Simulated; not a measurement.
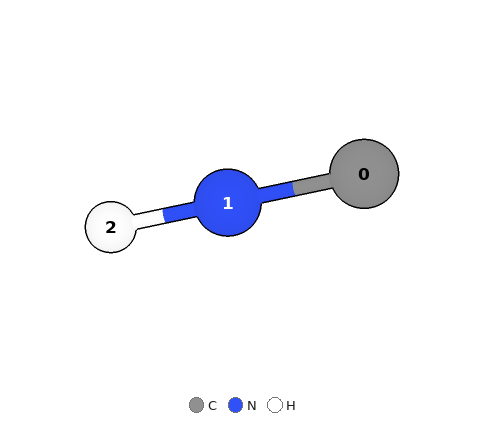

The picture shows the input geometry. Atoms are numbered from 0, in the order of the input.

Input file:

```yaml
crystal:
  periodic: [false, false, false]
  atoms:
    - {symbol: C, position_ang: [-0.623432, 0.883513, -0.241526]}
    - {symbol: N, position_ang: [0.031369, -0.044103, 0.012183]}
    - {symbol: H, position_ang: [0.592063, -0.839410, 0.229343]}
basis:
  gaussian: {orbitals: "6-31G*"}
hamiltonian: {xc: {name: revPBE}}
md: {timestep: 1 fs, n_steps: 50, ensemble: nvt_langevin, temperature: 700, initial_velocities: maxwell_boltzmann, friction: 0.01, seed: 947}
```

It was started with:

```sh
dft run in.yaml --threads 2 --pin off --events-out ev --progress --plain --max-ram 22528MiB --backend cpu
```

What the program printed (its end):

```
mean field -2540.69551021 eV, -93.3688378548 hartree, gradient 1.3e-5 eV, S^2 0.000000; 0 other end points of the search recorded, 0 dependent functions left out
the calculation of the forces begins
reference -2540.69552734 eV, -93.3688384844 hartree; 7, 7 occupied and 25, 25 virtual orbitals, 383 factors
383 factors; their error is unknown
mean field -2540.69551021 eV, -93.3688378548 hartree, gradient 1.5e-5 eV, S^2 0.000000; 1 other end points of the search recorded, 0 dependent functions left out
the calculation of the forces begins
reference -2540.69552734 eV, -93.3688384844 hartree; 7, 7 occupied and 25, 25 virtual orbitals, 383 factors
md step    50: t =    50.00 fs  T =   404.7 K  F+E_penalty+E_count = -2540.69551021 eV  E_kin = 0.156953 eV  (25 SCF iters)
Total energy: -2540.69552734 eV, -93.3688384844 hartree
Atom 0 at    -0.545161     1.043970    -0.002107 Å, force    -1.020708     2.678956     0.100691 eV/Å
Atom 1 at    -0.092646    -0.031420    -0.004034 Å, force     1.278288    -4.335960    -0.499261 eV/Å
Atom 2 at     0.133562    -1.041672    -0.184804 Å, force    -0.257580     1.657005     0.398570 eV/Å
Dipole moment:     0.171099    -0.603288    -0.075545 e Å
```

The calculation finished and met its thresholds.

The calculation behind this (3 atoms in its input) took 6 s on 2 threads of AMD EPYC 7R13. The host was shared with other jobs. The program was a development build.
